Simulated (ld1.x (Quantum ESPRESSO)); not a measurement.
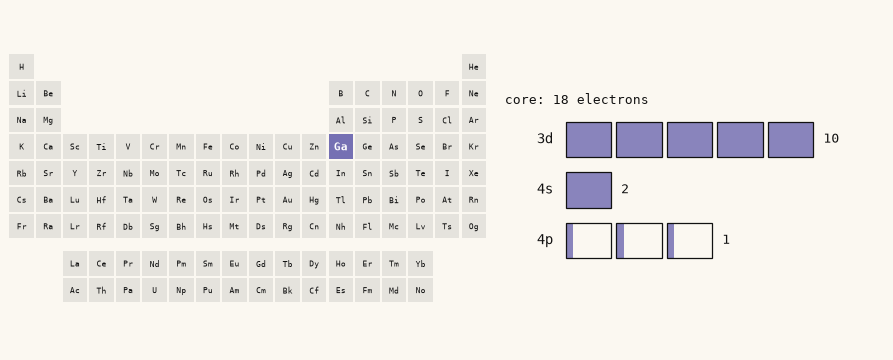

Left, the place of gallium in the periodic table; right, the valence shells of the reference configuration: a box for each of the 2l + 1 orbitals, shaded by the share of the shell that is filled, with the electron count at the right.

## Pseudopotential generation for Ga (part 1 of 2)

System: gallium (Ga, Z = 31), core [Ar], reference valence 3d10 4s2 4p1, valence charge 13.
Method: TM potential, PBEsol, non-relativistic, made with ld1.x (Quantum ESPRESSO) 7.5.

**The input**
```
 &input
   title='Ga', zed=31., rel=0, dft='PBESOL', iswitch=3,
   config='[Ar] 3d10 4s2 4p1',
   nld=3, rlderiv=2.20, eminld=-3.0, emaxld=5.0, deld=0.02
 /
 &inputp
   pseudotype=2, tm=.true., lloc=-2, rcloc=0.95,
   nlcc=.true., rcore=0.70,
   file_pseudopw='Ga.UPF', file_wfcaegen='ae.wfc', file_wfcncgen='nc.wfc', file_beta='beta', file_chi='chi'
 /
3
4S  1  0   2.00   0.00  1.95  1.95  0.0
4P  2  1   1.00   0.00  2.00  2.00  0.0
3D  3  2  10.00   0.00  1.20  1.20  0.0
 &test
   configts(1)='3d10 4s2 4p1'
 /
```

**Input of the test run**
```
 &input
   title='Ga', zed=31., rel=0, dft='PBESOL', iswitch=2,
   config='[Ar] 3d10 4s2 4p1'
 /
 &test
   file_pseudo='Ga.UPF', nconf=8,
   configts(1)='3d10 4s2 4p1',
   configts(2)='3d10 4s2 4p0',
   configts(3)='3d10 4s1 4p0',
   configts(4)='3d10 4s0 4p0',
   configts(5)='3d9 4s2 4p2',
   configts(6)='3d9 4s0 4p0',
   configts(7)='3d10 4s2 4p1.3',
   configts(8)='3d10 4s0 4p3'
 /
```

Command:
```bash
ld1.x < Ga.in > Ga.out
```

**Log**
```
     Program LD1 v.7.5
     --------------------------- All-electron run ----------------------------

     Ga

     atomic number is 31.00
     dft =PBESOL   lsd =0 sic =0 latt =0  beta=0.20 tr2=1.0E-14
     Exchange-correlation= PBESOL
                           (   1   4  10   8   0   0   0)
     mesh =1205 r(mesh) = 101.09016 a.u. xmin = -7.00 dx = 0.01250
     1 Ry =  13.60569312 eV

     n l     nl                  e(Ry)          e(Ha)          e(eV)
     1 0     1S 1( 2.00)      -741.0870      -370.5435    -10083.0025
     2 0     2S 1( 2.00)       -90.4807       -45.2404     -1231.0532
     2 1     2P 1( 6.00)       -80.1880       -40.0940     -1091.0128
     3 0     3S 1( 2.00)       -10.5075        -5.2537      -142.9614
     3 1     3P 1( 6.00)        -7.1704        -3.5852       -97.5583
     3 2     3D 1(10.00)        -1.4540        -0.7270       -19.7825
     4 0     4S 1( 2.00)        -0.6411        -0.3205        -8.7224
     4 1     4P 1( 1.00)        -0.1918        -0.0959        -2.6090

     final scf error:  3.5E-15 reached in  29 iterations

     Etot =   -3846.246943 Ry,   -1923.123472 Ha,  -52330.855585 eV

     Ekin =    3843.345030 Ry,    1921.672515 Ha,   52291.373039 eV
     Encl =   -9210.706793 Ry,   -4605.353396 Ha, -125318.050069 eV
     Eh   =    1667.551038 Ry,     833.775519 Ha,   22688.187689 eV
     Exc  =    -146.436218 Ry,     -73.218109 Ha,   -1992.366244 eV

     normalization and overlap integrals

     s(1S/1S) =  1.000000  <r> =   0.0495  <r2> =    0.0033  r(max) =   0.0327
     s(2S/2S) =  1.000000  <r> =   0.2217  <r2> =    0.0579  r(max) =   0.1856
     s(2P/2P) =  1.000000  <r> =   0.1923  <r2> =    0.0453  r(max) =   0.1482
     s(3S/3S) =  1.000000  <r> =   0.6631  <r2> =    0.5078  r(max) =   0.5718
     s(3P/3P) =  1.000000  <r> =   0.6843  <r2> =    0.5524  r(max) =   0.5718
     s(3D/3D) =  1.000000  <r> =   0.8060  <r2> =    0.8516  r(max) =   0.5305
     s(4S/4S) =  1.000000  <r> =   2.3805  <r2> =    6.5922  r(max) =   1.9223
     s(4P/4P) =  1.000000  <r> =   3.3905  <r2> =   13.8840  r(max) =   2.5307

     ------------------------ End of All-electron run ------------------------

     --------------------- Generating NC pseudopotential ---------------------

      Generating local potential from pseudized AE potential:
      Matching radius rcloc =   0.9500
      Enforcing V''(0)=0 (lloc=-2)

      Local pseudo, rcloc= 0.943 Estimated cut-off energy=    35.56 Ry

      Computing core charge for nlcc:

       r > 0.71 : true rho core
       r < 0.71 : rho core = a sin(br)/r    a=  24.59  b=   3.39

      Integrated core pseudo-charge :   8.47

      Wfc   4S  rcut= 1.946  Using Troullier-Martins method

      Wfc   4P  rcut= 1.996  Using Troullier-Martins method

      Wfc   3D  rcut= 1.210  Using Troullier-Martins method

     ------------------- End of pseudopotential generation -------------------

     --------------------------- All-electron run ----------------------------

     Ga

     atomic number is 31.00
     dft =PBESOL   lsd =0 sic =0 latt =0  beta=0.20 tr2=1.0E-14
     Exchange-correlation= PBESOL
                           (   1   4  10   8   0   0   0)
     mesh =1205 r(mesh) = 101.09016 a.u. xmin = -7.00 dx = 0.01250
     1 Ry =  13.60569312 eV

     n l     nl                  e(Ry)          e(Ha)          e(eV)
     1 0     1S 1( 2.00)      -741.0870      -370.5435    -10083.0025
     2 0     2S 1( 2.00)       -90.4807       -45.2404     -1231.0532
     2 1     2P 1( 6.00)       -80.1880       -40.0940     -1091.0128
     3 0     3S 1( 2.00)       -10.5075        -5.2537      -142.9614
     3 1     3P 1( 6.00)        -7.1704        -3.5852       -97.5583
     3 2     3D 1(10.00)        -1.4540        -0.7270       -19.7825
     4 0     4S 1( 2.00)        -0.6411        -0.3205        -8.7224
     4 1     4P 1( 1.00)        -0.1918        -0.0959        -2.6090

     final scf error:  3.5E-15 reached in  29 iterations

     Etot =   -3846.246943 Ry,   -1923.123472 Ha,  -52330.855585 eV

     Ekin =    3843.345030 Ry,    1921.672515 Ha,   52291.373039 eV
     Encl =   -9210.706793 Ry,   -4605.353396 Ha, -125318.050069 eV
     Eh   =    1667.551038 Ry,     833.775519 Ha,   22688.187689 eV
     Exc  =    -146.436218 Ry,     -73.218109 Ha,   -1992.366244 eV

     normalization and overlap integrals

     s(1S/1S) =  1.000000  <r> =   0.0495  <r2> =    0.0033  r(max) =   0.0327
     s(2S/2S) =  1.000000  <r> =   0.2217  <r2> =    0.0579  r(max) =   0.1856
     s(2P/2P) =  1.000000  <r> =   0.1923  <r2> =    0.0453  r(max) =   0.1482
     s(3S/3S) =  1.000000  <r> =   0.6631  <r2> =    0.5078  r(max) =   0.5718
     s(3P/3P) =  1.000000  <r> =   0.6843  <r2> =    0.5524  r(max) =   0.5718
     s(3D/3D) =  1.000000  <r> =   0.8060  <r2> =    0.8516  r(max) =   0.5305
     s(4S/4S) =  1.000000  <r> =   2.3805  <r2> =    6.5922  r(max) =   1.9223
     s(4P/4P) =  1.000000  <r> =   3.3905  <r2> =   13.8840  r(max) =   2.5307

     ------------------------ End of All-electron run ------------------------

     Computing logarithmic derivative in   2.19193
     Computing logarithmic derivative in   2.19193
     Computing the partial wave expansion
     R is outside the sphere for l=    0 j= 0.00
     R is outside the sphere for l=    1 j= 0.00
     R is outside the sphere for l=    2 j= 0.00

     ---------------------- Testing the pseudopotential ----------------------

     Ga

     atomic number is 31.00   valence charge is 13.00
     dft =PBESOL   lsd =0 sic =0 latt =0  beta=0.20 tr2=1.0E-14
     mesh =1205 r(mesh) = 101.09016 xmin = -7.00 dx = 0.01250

     n l     nl             e AE (Ry)        e PS (Ry)    De AE-PS (Ry)
     3 2     3D   1(10.00)       -1.45399       -1.45399       -0.00000
     1 0     4S   1( 2.00)       -0.64109       -0.64109        0.00000
     2 1     4P   1( 1.00)       -0.19176       -0.19176       -0.00000

     eps = 1.0E-15  iter =  8

     Etot =   -3846.246943 Ry,   -1923.123472 Ha,  -52330.855585 eV
     Etotps =  -170.457934 Ry,     -85.228967 Ha,   -2319.198340 eV

     Ekin =     201.172829 Ry,     100.586414 Ha,    2737.095773 eV
     Encl =    -372.667384 Ry,    -186.333692 Ha,   -5070.398059 eV
     Ehrt =     140.155766 Ry,      70.077883 Ha,    1906.916339 eV
     Ecxc =     -45.735426 Ry,     -22.867713 Ha,    -622.262170 eV
     (Ecc =     -17.636337 Ry,      -8.818169 Ha,    -239.954594 eV)
     Epseu=     -93.383719 Ry,     -46.691859 Ha,   -1270.550223 eV

     ---------------------- End of pseudopotential test ----------------------
```

**Output of the test run (extracts)**
```
     ---------------------- Testing the pseudopotential ----------------------

     Ga

     atomic number is 31.00   valence charge is 13.00
     dft =PBESOL   lsd =0 sic =0 latt =0  beta=0.20 tr2=1.0E-14
     mesh =1205 r(mesh) = 101.09016 xmin = -7.00 dx = 0.01250

     n l     nl             e AE (Ry)        e PS (Ry)    De AE-PS (Ry)
     3 2     3D   1(10.00)       -1.45399       -1.45399       -0.00000
     1 0     4S   1( 2.00)       -0.64109       -0.64109        0.00000
     2 1     4P   1( 1.00)       -0.19176       -0.19176        0.00000

     eps = 2.3E-15  iter =  6

     Etot =   -3846.246943 Ry,   -1923.123472 Ha,  -52330.855585 eV
     Etotps =  -170.457934 Ry,     -85.228967 Ha,   -2319.198336 eV

     Ekin =     201.172828 Ry,     100.586414 Ha,    2737.095758 eV
     Encl =    -372.667383 Ry,    -186.333691 Ha,   -5070.398045 eV
     Ehrt =     140.155765 Ry,      70.077883 Ha,    1906.916332 eV
     Ecxc =     -45.735426 Ry,     -22.867713 Ha,    -622.262169 eV
     (Ecc =     -17.636337 Ry,      -8.818169 Ha,    -239.954594 eV)
     Epseu=     -93.383718 Ry,     -46.691859 Ha,   -1270.550212 eV

     ---------------------- End of pseudopotential test ----------------------

     ---------------------- Testing the pseudopotential ----------------------

     Ga

     atomic number is 31.00   valence charge is 13.00
     dft =PBESOL   lsd =0 sic =0 latt =0  beta=0.20 tr2=1.0E-14
     mesh =1205 r(mesh) = 101.09016 xmin = -7.00 dx = 0.01250

     n l     nl             e AE (Ry)        e PS (Ry)    De AE-PS (Ry)
     3 2     3D   1(10.00)       -2.06239       -2.06027       -0.00211
     1 0     4S   1( 2.00)       -1.18094       -1.18136        0.00042
     2 1     4P   1( 0.00)       -0.66726       -0.66772        0.00045

     eps = 8.0E-15  iter =  8

     Etot =   -3845.826845 Ry,   -1922.913423 Ha,  -52325.139860 eV
     Etotps =  -170.037715 Ry,     -85.018858 Ha,   -2313.480973 eV
     dEtot_ae =       0.420098 Ry
     dEtot_ps =       0.420218 Ry,   Delta E=      -0.000120 Ry

     Ekin =     201.039950 Ry,     100.519975 Ha,    2735.287867 eV
     Encl =    -364.817311 Ry,    -182.408655 Ha,   -4963.592376 eV
     Ehrt =     132.666775 Ry,      66.333388 Ha,    1805.023429 eV
     Ecxc =     -45.382613 Ry,     -22.691307 Ha,    -617.461906 eV
     (Ecc =     -17.636337 Ry,      -8.818169 Ha,    -239.954594 eV)
     Epseu=     -93.544517 Ry,     -46.772258 Ha,   -1272.737987 eV

     ---------------------- End of pseudopotential test ----------------------

     ---------------------- Testing the pseudopotential ----------------------

     Ga

     atomic number is 31.00   valence charge is 13.00
     dft =PBESOL   lsd =0 sic =0 latt =0  beta=0.20 tr2=1.0E-14
     mesh =1205 r(mesh) = 101.09016 xmin = -7.00 dx = 0.01250

     n l     nl             e AE (Ry)        e PS (Ry)    De AE-PS (Ry)
     3 2     3D   1(10.00)       -2.93044       -2.92446       -0.00598  !
     1 0     4S   1( 1.00)       -1.88030       -1.88228        0.00199
     2 1     4P   1( 0.00)       -1.29292       -1.29594        0.00302

     eps = 2.0E-15  iter =  7

     Etot =   -3844.300447 Ry,   -1922.150224 Ha,  -52304.372157 eV
     Etotps =  -168.510172 Ry,     -84.255086 Ha,   -2292.697692 eV
     dEtot_ae =       1.946496 Ry
     dEtot_ps =       1.947761 Ry,   Delta E=      -0.001265 Ry

     Ekin =     201.919269 Ry,     100.959634 Ha,    2747.251608 eV
     Encl =    -353.611933 Ry,    -176.805967 Ha,   -4811.135447 eV
     Ehrt =     122.803346 Ry,      61.401673 Ha,    1670.824638 eV
     Ecxc =     -44.867095 Ry,     -22.433548 Ha,    -610.447928 eV
     (Ecc =     -17.636337 Ry,      -8.818169 Ha,    -239.954594 eV)
     Epseu=     -94.753759 Ry,     -47.376879 Ha,   -1289.190563 eV

     ---------------------- End of pseudopotential test ----------------------

     ---------------------- Testing the pseudopotential ----------------------

     Ga

     atomic number is 31.00   valence charge is 13.00
     dft =PBESOL   lsd =0 sic =0 latt =0  beta=0.20 tr2=1.0E-14
     mesh =1205 r(mesh) = 101.09016 xmin = -7.00 dx = 0.01250

     n l     nl             e AE (Ry)        e PS (Ry)    De AE-PS (Ry)
     3 2     3D   1(10.00)       -3.88251       -3.86866       -0.01385  !
     1 0     4S   1( 0.00)       -2.62268       -2.62676        0.00409
     2 1     4P   1( 0.00)       -1.96553       -1.97539        0.00985  !

     eps = 2.5E-15  iter = 10

     Etot =   -3842.052013 Ry,   -1921.026007 Ha,  -52273.780652 eV
     Etotps =  -166.258745 Ry,     -83.129373 Ha,   -2262.065468 eV
     dEtot_ae =       4.194930 Ry
     dEtot_ps =       4.199188 Ry,   Delta E=      -0.004258 Ry

     Ekin =     202.998737 Ry,     101.499369 Ha,    2761.938520 eV
     Encl =    -341.348394 Ry,    -170.674197 Ha,   -4644.281502 eV
     Ehrt =     112.836526 Ry,      56.418263 Ha,    1535.219149 eV
     Ecxc =     -44.375828 Ry,     -22.187914 Ha,    -603.763893 eV
     (Ecc =     -17.636337 Ry,      -8.818169 Ha,    -239.954594 eV)
     Epseu=     -96.369787 Ry,     -48.184893 Ha,   -1311.177743 eV

     ---------------------- End of pseudopotential test ----------------------

     ---------------------- Testing the pseudopotential ----------------------

     Ga

     atomic number is 31.00   valence charge is 13.00
     dft =PBESOL   lsd =0 sic =0 latt =0  beta=0.20 tr2=1.0E-14
     mesh =1205 r(mesh) = 101.09016 xmin = -7.00 dx = 0.01250

     n l     nl             e AE (Ry)        e PS (Ry)    De AE-PS (Ry)
     3 2     3D   1( 9.00)       -2.11931       -2.17401        0.05470  !
     1 0     4S   1( 2.00)       -0.81336       -0.80834       -0.00501  !
     2 1     4P   1( 2.00)       -0.28825       -0.28631       -0.00194

     eps = 6.3E-15  iter = 44

     Etot =   -3844.704614 Ry,   -1922.352307 Ha,  -52309.871125 eV
     Etotps =  -168.888164 Ry,     -84.444082 Ha,   -2297.840532 eV
     dEtot_ae =       1.542329 Ry
     dEtot_ps =       1.569770 Ry,   Delta E=      -0.027440 Ry

     Ekin =     193.444930 Ry,      96.722465 Ha,    2631.952354 eV
     Encl =    -360.852190 Ry,    -180.426095 Ha,   -4909.644158 eV
     Ehrt =     132.692475 Ry,      66.346238 Ha,    1805.373099 eV
     Ecxc =     -44.581840 Ry,     -22.290920 Ha,    -606.566838 eV
     (Ecc =     -17.636337 Ry,      -8.818169 Ha,    -239.954594 eV)
     Epseu=     -89.591539 Ry,     -44.795770 Ha,   -1218.954989 eV

     ---------------------- End of pseudopotential test ----------------------
```

(Continued in part 2.) Outcome of the run: generated, with a ghost state.

The calculation behind this took 0.88 s on one thread (processor not recorded).
